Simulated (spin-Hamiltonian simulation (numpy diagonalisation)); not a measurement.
# Zeeman diagram of a carbon triplet

Levels of a spin Hamiltonian for a carbon centre with spin 1 with the field along y. Spin S = 1; g = 2.0033; D = 1690 MHz.

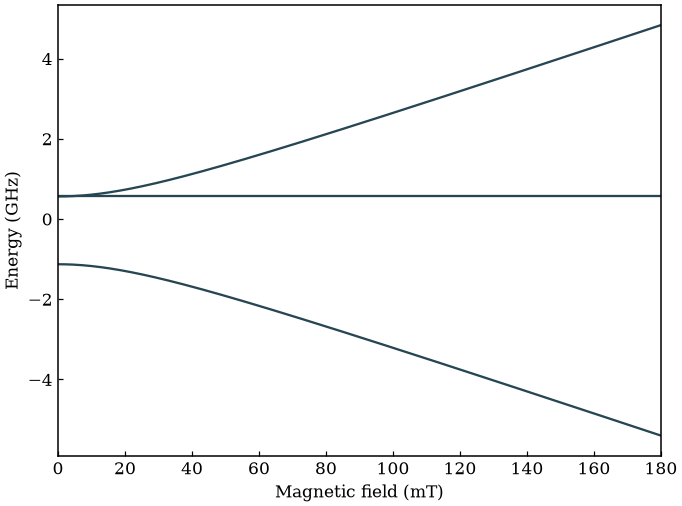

The diagram has 3 levels: 2S + 1 = 3 for the electron spin; the nucleus is left out. At zero field they fall into two groups, 1690 MHz apart. The splitting is the zero-field splitting of the electron spin. No allowed transition of 9.5 GHz occurs in this range of field.

Values given without a source come from calculations.
